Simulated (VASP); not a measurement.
# Band offsets on InAs (110), part 3 of 3

How do the bands of GaSb and InSb, strained to InAs, line up with those of InAs?

VASP 6.6.1, plane waves and PAW; the level of theory is named at each step.

So far. Step 7 (Bulk band edges, PBEsol): The run ends at a pressure of 0.19 GPa, with forces up to 0.0016 eV/Å.

## 10. Relax the interface, PBEsol

Superlattice of 12 atoms of InAs and 12 of GaSb on the InAs lattice. Atoms relax, and the height is moved while the normal stress exceeds 0.4 GPa, three times at most; a third move is not followed by a relaxation.

Level: PBEsol; plane waves and PAW (In_d, As, Ga_d, Sb).

System, named by how it was started: InAs/GaSb (110). The cell holds 24 atoms: 6 In, 6 As, 6 Ga and 6 Sb. Cell: a = 4.316 Å, b = 6.071 Å, c = 25.929 Å, α = 90.0°, β = 90.0°, γ = 90.0°. It derives from InAs. Superlattice of 12 atoms of InAs and 12 of GaSb on the InAs lattice. The structure's axis is c.

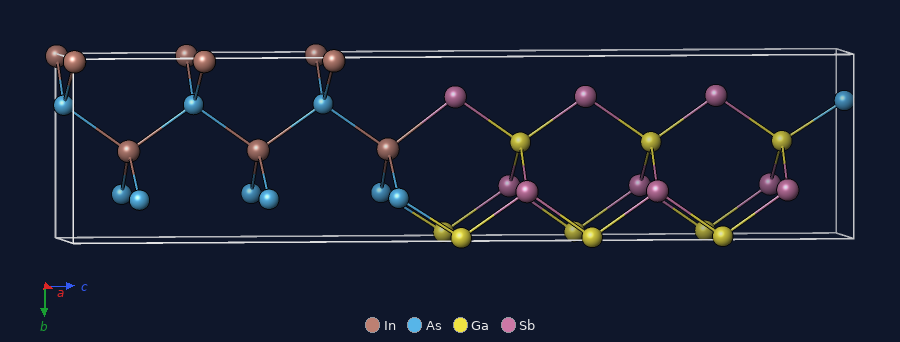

The cell at the end of this step (indium pink, arsenic blue, gallium yellow, antimony pink). Some periodic images of atoms are drawn too.

Input file INCAR:

```
SYSTEM = InGaSbAs
PREC = Normal
ENCUT = 420
EDIFF = 1E-05
NELM = 120
ISMEAR = 0
SIGMA = 0.05
LREAL = Auto
ALGO = Fast
GGA = PS
NBANDS = 133
LORBIT = 11
LWAVE = .FALSE.
LCHARG = .FALSE.
KPAR = 2
NCORE = 4
IBRION = 2
NSW = 60
ISIF = 2
EDIFFG = -0.03
POTIM = 0.4
MAXMIX = 40
ISYM = 2
```

Input file POSCAR:

```
InGaSbAs
1.0
    4.3159775000      0.0000000000      0.0000000000
    0.0000000000      6.0712186970      0.0000000000
    0.0000000000      0.0000000000     25.9288333510
In As Ga Sb
6 6 6 6
Direct
    0.0000000000      0.0000000000      0.0000000000
    0.5000000000      0.5000000000      0.0832273760
    0.0000000000      0.0000000000      0.1664547510
    0.5000000000      0.5000000000      0.2496821270
    0.0000000000      0.0000000000      0.3329095020
    0.5000000000      0.5000000000      0.4161368780
    0.5000000000      0.2500000000      0.0000000000
    0.0000000000      0.7500000000      0.0832273760
    0.5000000000      0.2500000000      0.1664547510
    0.0000000000      0.7500000000      0.2496821270
    0.5000000000      0.2500000000      0.3329095020
    0.0000000000      0.7500000000      0.4161368780
    0.0000000000      0.9996633880      0.4989999950
    0.5000000000      0.4996633880      0.5826273720
    0.0000000000      0.9996633880      0.6662547500
    0.5000000000      0.4996633880      0.7498821280
    0.0000000000      0.9996633880      0.8335095050
    0.5000000000      0.4996633880      0.9171368830
    0.5000000000      0.2503366120      0.4989999950
    0.0000000000      0.7503366120      0.5826273720
    0.5000000000      0.2503366120      0.6662547500
    0.0000000000      0.7503366120      0.7498821280
    0.5000000000      0.2503366120      0.8335095050
    0.0000000000      0.7503366120      0.9171368830
```

Input file KPOINTS:

```
Automatic mesh
0
Gamma
5 4 1
0 0 0
```

PAW data sets: In_d, As, Ga_d and Sb (PBE family, release 64).

Launch:

```
$ mpirun -np 8 vasp_std
```

What it wrote:

```text
[banner, memory and clock lines left out]
running    8 mpi-ranks, on    1 nodes
[...]
[... a notice as in an earlier step ...]

 LDA part: xc-table for (Slater+PW92), standard interpolation
 POSCAR, INCAR and KPOINTS ok, starting setup
[...]
entering main loop
       N       E                     dE             d eps       ncg     rms          rms(c)
DAV:   1     0.214288158356E+04    0.21429E+04   -0.78338E+04  2402   0.170E+03
DAV:   2     0.325843553615E+03   -0.18170E+04   -0.17646E+04  2522   0.484E+02
DAV:   3    -0.615837027033E+02   -0.38743E+03   -0.36666E+03  2802   0.210E+02
DAV:   4    -0.992217382367E+02   -0.37638E+02   -0.36661E+02  2924   0.615E+01
[...]
RMM:  17    -0.993142221075E+02   -0.20740E-04   -0.28624E-04  2406   0.466E-02    0.152E-01
RMM:  18    -0.993142428208E+02   -0.20713E-04   -0.22207E-04  2266   0.327E-02    0.188E-01
RMM:  19    -0.993142461133E+02   -0.32925E-05   -0.95449E-05  2112   0.284E-02
   1 F= -.99314246E+02 E0= -.99312528E+02  d E =-.993142E+02
[... from here on, the cycles between the ionic steps are left out ...]
   2 F= -.99568856E+02 E0= -.99567399E+02  d E =-.254610E+00
   4 F= -.99629724E+02 E0= -.99628542E+02  d E =-.315477E+00
   7 F= -.99664688E+02 E0= -.99663763E+02  d E =-.349644E-01
  10 F= -.99674751E+02 E0= -.99673799E+02  d E =-.100633E-01
  13 F= -.99679362E+02 E0= -.99678401E+02  d E =-.388181E-02
  16 F= -.99697593E+02 E0= -.99696751E+02  d E =-.509317E-02
  19 F= -.99698912E+02 E0= -.99698182E+02  d E =-.641225E-02
  22 F= -.99702479E+02 E0= -.99701665E+02  d E =-.356767E-02
  25 F= -.99705919E+02 E0= -.99705057E+02  d E =-.286093E-02
  28 F= -.99708334E+02 E0= -.99707346E+02  d E =-.527639E-02
  31 F= -.99712155E+02 E0= -.99711674E+02  d E =-.382054E-02
  34 F= -.99718171E+02 E0= -.99717490E+02  d E =-.386712E-02
  37 F= -.99718391E+02 E0= -.99717711E+02  d E =-.408644E-02
  40 F= -.99719569E+02 E0= -.99718816E+02  d E =-.128445E-02
  43 F= -.99720510E+02 E0= -.99719696E+02  d E =-.895326E-03
  44 F= -.99720556E+02 E0= -.99719734E+02  d E =-.941153E-03
  45 F= -.99720997E+02 E0= -.99720233E+02  d E =-.441514E-03
 trial-energy change:   -0.000442  1 .order   -0.000420   -0.000662   -0.000178
 step:   3.0566(harm=  3.0566)  dis= 0.00362  next Energy=   -99.721008 (dE=-0.453E-03)
 reached required accuracy - stopping structural energy minimisation
```

The job ended after 11 min (8 MPI ranks of AMD EPYC 9R45, shared host; peak memory 2 GiB; 85 min of CPU time).

From OUTCAR (step 10):

```text
  Total        0.6996997      0.6028526      0.3267588      0.0000000      0.0000000      0.0000000
  in kB        1.6500012      1.4216207      0.7705483      0.0000000      0.0000000      0.0000000
  external PRESSURE =       1.2807234 kB  Pullay stress =       0.0000000 kB

 POSITION                                       TOTAL-FORCE (eV/Angst)
 -----------------------------------------------------------------------------------
      0.00000      0.08955      0.04129         0.000000     -0.001270     -0.019206
      2.15799      3.14505      2.13404         0.000000      0.002053     -0.002916
      0.00000      0.10372      4.35300         0.000000      0.004716     -0.009565
      2.15799      3.13933      6.43695         0.000000      0.004716      0.009565
      0.00000      0.10944      8.65590         0.000000      0.002053      0.002916
      2.15799      3.12516     10.74865         0.000000     -0.001270      0.019206
      2.15799      1.61366     25.90699         0.000000      0.008060     -0.009671
      0.00000      4.65712      2.19720         0.000000     -0.000982     -0.006620
      2.15799      1.61810      4.28936         0.000000     -0.006545     -0.002861
      0.00000      4.65371      6.50058         0.000000     -0.006545      0.002861
      2.15799      1.62151      8.59275         0.000000     -0.000982      0.006620
      0.00000      4.64927     10.81179         0.000000      0.008060      0.009671
      0.00000      5.96354     12.88699         0.000000     -0.000144     -0.003280
      2.15799      2.92753     15.14474         0.000000      0.009859     -0.005311
[...]
-----------------------------------------------------------------------------------
    total drift:                                0.000000     -0.059182      0.002995

  FREE ENERGIE OF THE ION-ELECTRON SYSTEM (eV)
  ---------------------------------------------------
  free  energy   TOTEN  =       -99.7209972762 eV

  energy  without entropy=      -99.7194682102  energy(sigma->0) =      -99.72023274

[... 1 part as in an earlier step ...]

[... 3 further parts left out ...]
[key lines of the parts left out:]
E-fermi :   4.5863
```

Read from the output:

* energy(sigma→0) of the program: -99.7202 eV
* stress, compression positive: xx, yy, zz 0.17, 0.14, 0.08 GPa
* ionic steps: 45

## 11. Potential of the interface, PBEsol

The core potentials in the middle of each layer tie the two bulk scales together.

Level: PBEsol; plane waves and PAW (In_d, As, Ga_d, Sb).

Input file INCAR:

```
SYSTEM = InGaSbAs
PREC = Accurate
ENCUT = 420
EDIFF = 1E-06
NELM = 120
ISMEAR = 0
SIGMA = 0.05
LREAL = .FALSE.
ALGO = Normal
GGA = PS
NBANDS = 161
LORBIT = 11
LWAVE = .FALSE.
LCHARG = .TRUE.
KPAR = 2
NCORE = 4
LVHAR = .TRUE.
NEDOS = 1500
```

Input file POSCAR:

```
InGaSbAs
1.0
    4.3159775000      0.0000000000      0.0000000000
    0.0000000000      6.0712186970      0.0000000000
    0.0000000000      0.0000000000     25.9288333510
In As Ga Sb
6 6 6 6
Direct
    0.0000000000      0.0147496850      0.0015923970
    0.5000000000      0.5180268546      0.0823037707
    0.0000000000      0.0170834227      0.1678824980
    0.5000000000      0.5170834227      0.2482543800
    0.0000000000      0.0180268546      0.3338331073
    0.5000000000      0.5147496850      0.4145444810
    0.5000000000      0.2657892919      0.9991575759
    0.0000000000      0.7670815873      0.0847395447
    0.5000000000      0.2665205150      0.1654282475
    0.0000000000      0.7665205150      0.2507086305
    0.5000000000      0.2670815873      0.3313973333
    0.0000000000      0.7657892919      0.4169793021
    0.0000000000      0.9822646348      0.4970140214
    0.5000000000      0.4821985308      0.5840886888
    0.0000000000      0.9837819214      0.6647131950
    0.5000000000      0.4837819214      0.7514236830
    0.0000000000      0.9821985308      0.8320481882
    0.5000000000      0.4822646348      0.9191228566
    0.5000000000      0.2332023777      0.5008219209
    0.0000000000      0.7340207424      0.5813174843
    0.5000000000      0.2352804365      0.6676601269
    0.0000000000      0.7352804365      0.7484767511
    0.5000000000      0.2340207424      0.8348193927
    0.0000000000      0.7332023777      0.9153149571
```

KPOINTS is that of step 10.

Launch:

```
$ mpirun -np 8 vasp_std
```

What it wrote:

```text
[banner, memory and clock lines left out]
running    8 mpi-ranks, on    1 nodes
[...]
|                                                                             |
|               ----> ADVICE to this user running VASP <----                  |
|                                                                             |
|     You have a (more or less) 'large supercell' and for larger cells it     |
|     might be more efficient to use real-space projection operators.         |
|     Therefore, try LREAL= Auto in the INCAR file.                           |
|     Mind: For very accurate calculation, you might also keep the            |
|     reciprocal projection scheme (i.e. LREAL=.FALSE.).                      |
|                                                                             |

 [... a notice as in an earlier step ...]

 LDA part: xc-table for (Slater+PW92), standard interpolation
 POSCAR, INCAR and KPOINTS ok, starting setup
[...]
entering main loop
       N       E                     dE             d eps       ncg     rms          rms(c)
DAV:   1     0.200648406245E+04    0.20065E+04   -0.75393E+04  2898   0.140E+03
DAV:   2     0.317959309884E+03   -0.16885E+04   -0.15935E+04  2922   0.401E+02
DAV:   3    -0.651106489890E+02   -0.38307E+03   -0.35786E+03  3458   0.181E+02
DAV:   4    -0.999709203373E+02   -0.34860E+02   -0.33910E+02  3594   0.521E+01
[...]
DAV:  14    -0.997139964485E+02   -0.18621E-05   -0.19387E-05  3492   0.579E-02    0.214E-02
DAV:  15    -0.997139973081E+02   -0.85955E-06   -0.12217E-05  4348   0.154E-02    0.102E-02
DAV:  16    -0.997139965406E+02    0.76752E-06   -0.21375E-06  2620   0.717E-03
   1 F= -.99713997E+02 E0= -.99713239E+02  d E =-.151414E-02
```

It took 1.7 min on 8 MPI ranks; peak memory 2.4 GiB.

Parts of OUTCAR (step 11):

```text
  Total        1.0176655      0.8734057      0.5691185      0.0000000      0.0000000      0.0000000
  in kB        2.3998141      2.0596271      1.3420702      0.0000000      0.0000000      0.0000000
  external PRESSURE =       1.9338371 kB  Pullay stress =       0.0000000 kB

 POSITION                                       TOTAL-FORCE (eV/Angst)
 -----------------------------------------------------------------------------------
      0.00000      0.08955      0.04129         0.000000      0.015697     -0.020656
      2.15799      3.14505      2.13404         0.000000      0.001614      0.007535
      0.00000      0.10372      4.35300         0.000000      0.013512     -0.011625
      2.15799      3.13933      6.43695         0.000000      0.013512      0.011625
      0.00000      0.10944      8.65590         0.000000      0.001614     -0.007535
      2.15799      3.12516     10.74865         0.000000      0.015697      0.020656
      2.15799      1.61366     25.90699         0.000000      0.008142     -0.020753
      0.00000      4.65712      2.19720         0.000000      0.001197     -0.011177
      2.15799      1.61810      4.28936         0.000000     -0.004129     -0.006610
      0.00000      4.65371      6.50058         0.000000     -0.004129      0.006610
      2.15799      1.62151      8.59275         0.000000      0.001197      0.011177
      0.00000      4.64927     10.81179         0.000000      0.008142      0.020753
      0.00000      5.96354     12.88699         0.000000     -0.003474     -0.002098
      2.15799      2.92753     15.14474         0.000000      0.006368     -0.000920
[...]
-----------------------------------------------------------------------------------
    total drift:                                0.000000      0.007436      0.000150

  FREE ENERGIE OF THE ION-ELECTRON SYSTEM (eV)
  ---------------------------------------------------
  free  energy   TOTEN  =       -99.7139965406 eV

  energy  without entropy=      -99.7124824027  energy(sigma->0) =      -99.71323947

[... 1 part as in an earlier step ...]

[... 2 further parts left out ...]
[key lines of the parts left out:]
E-fermi :   4.5864
```

Numbers from this step:

- energy(sigma→0) of the program: -99.7132 eV
- stress, compression positive: xx, yy, zz 0.24, 0.21, 0.13 GPa

The run ends at a pressure of 0.19 GPa, with forces up to 0.040 eV/Å.

## 12. All members

LASPH is off in runs at PBEsol and on in runs at HSE06.

Hybrid runs start from orbitals of a short PBEsol run, not shown.

The other members went through these steps as far as the tables show, with one cutoff; 19 runs are not shown. The session took 7.0 core hours (wall time by ranks) on a shared machine.

The session's own summary tied the other levels to the core potentials, which hold part of the functional; that shift, read from the bulk runs, is taken out again in the columns beyond the base level.

Line-up of core potentials from the interface at PBEsol; other levels change the bulk edges alone, each counted from the mean potential of its bulk cell. Gaps of the substrate: PBEsol 0.02 eV, HSE06 0.41 eV, HSE06 with spin-orbit coupling 0.31 eV.

```
partner  atoms  mean in-plane stress of the strained partner, tension positive (GPa)  gap of the whole cell (eV)  largest spread of the line-up between elements of one side (eV)
   GaSb     24                                                                  -0.3                        0.08                                                             0.00
   InSb     24                                                                  -5.0                        0.24                                                             0.02
```

At HSE06:

```
partner  valence-band top of the partner above the substrate's, HSE06 (eV)  conduction-band bottom of the partner above the substrate's, HSE06 (eV)  gap of the strained partner, HSE06 (eV)
   GaSb                                                               0.34                                                                     0.83                                     0.91
   InSb                                                                                                                                                                                 0.06
```

A blank entry does not apply, was not run or did not finish.

At HSE06 with spin-orbit coupling:

```
partner  valence-band top of the partner above the substrate's, HSE06 with spin-orbit coupling (eV)  conduction-band bottom of the partner above the substrate's, HSE06 with spin-orbit coupling (eV)  gap of the strained partner, HSE06 with spin-orbit coupling (eV)
   GaSb                                                                                        0.43                                                                                              0.84                                                              0.72
   InSb                                                                                                                                                                                                                                                            0.03
```

## 13. Results

```yaml
gasb_hse06_with_spin_orbit_coupling: valence +0.43 eV, conduction +0.84 eV
```

**Reading.** For GaSb one side or both have under 0.15 eV of gap at PBEsol, the level of the run that fixes the line-up, which makes these offsets less sure. No offsets are given where the strained partner has under 0.15 eV of gap: GaSb at PBEsol, InSb at PBEsol, InSb at HSE06 and InSb at HSE06 with spin-orbit coupling. GaSb at HSE06 with spin-orbit coupling: the gaps do not overlap (broken gap). InSb is left out of the results: it has no offsets at this level. Offsets and overlaps of about 0.3 eV or less are within the errors that the gaps of this level can carry, so their sign, and the type with it, is not secure. InSb is under more than 3 GPa of in-plane stress along one axis or both, more than a thick film would hold. Levels beyond the first ran on coarser meshes, which moves edges by some hundredths of an eV. The uneven mesh leaves the relaxed substrate 0.5 % off cubic. The bounds that sort cases in this text are picked. The interfaces are ideal and a few layers thick: no intermixing, defects or band bending. All crystals are in the zinc-blende or diamond form.

[Lines on the potential files, build, host, timing and source positions are cut from VASP's logs without a mark.]

[Logs are printed without paths, hosts, clocks, repeated set-up lines and the standing remarks that a program may print on its own settings, such as how far it seeks lower states.]

[Hosts, paths, dates, database ids (printed as entryN), source tags and the programs' standing remarks are cut or masked in the printed files.]

[In band tables of VASP the shares of atoms and orbitals are scaled to a sum of 1 inside the atoms' spheres.]
